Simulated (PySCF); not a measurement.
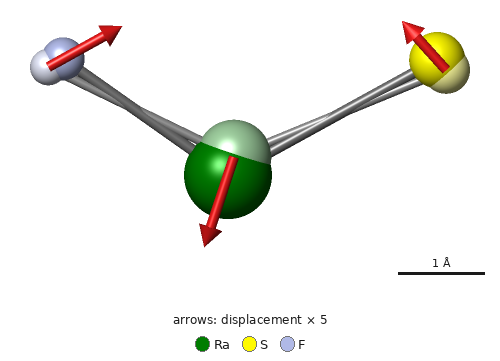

A relaxation of RaSF (charge −1). The starting structure is drawn faded, the final one solid; red arrows show the displacements, 5 times their true length. The two geometries are superimposed by the best rigid fit.

The picture is a ball-and-stick view, seen face on.

Theory: RKS PBE0, Ra CRENBL with ECP78, S def2-SVP, F def2-SVP; non-relativistic Hamiltonian with scalar-relativistic core potentials; density fitting in PySCF.

Input
```
mol = gto.M(atom='''
Ra    -0.13115     0.00000    -0.19411
S      2.31585     0.00000     0.90099
F     -2.33695     0.00000     0.79309''',
    basis={'Ra': 'CRENBL', 'S': 'def2-SVP', 'F': 'def2-SVP'},
    ecp={'Ra': 'CRENBL'},
    charge=-1, spin=0)
mf = dft.RKS(mol, xc='PBE0')
mf.grids.atom_grid = (50, 194)  # f atoms: at least (60, 302), unpruned
mf = mf.density_fit()  # Ra AutoAux, S def2-universal-JKFIT, F def2-universal-JKFIT
mf.conv_tol = 1e-08; mf.max_cycle = 55
mf.kernel(dm0)
# quasi-Newton relaxation in Cartesian coordinates to a largest gradient under 0.00045 Eh/bohr, steps kept in the point group
```

Run as
```bash
OMP_NUM_THREADS=2 python run.py
```

What did the optimiser do to the structure, and how much energy did it gain?

Answer. The largest move after the best rigid fit is that of Ra1, 0.22 Å. Largest moves by element: Ra 0.22 Å, F 0.20 Å, S 0.16 Å. Some distances before and after: Ra1–S2 2.681 → 2.791 Å, Ra1–F3 2.417 → 2.364 Å. Among the angles between lasting bonds that change: S2–Ra1–F3 131.8° → 116.0°. After 8 geometry steps the energy has fallen by 3.00 kcal/mol. The largest force component goes from 1.5 to 0.004 eV/Å. Cost: 9.8 s on 2 threads of Arm Neoverse V2 (shared host), peak memory 0.41 GiB.

Limits of the set-up: the basis has no diffuse functions, which an anion needs.
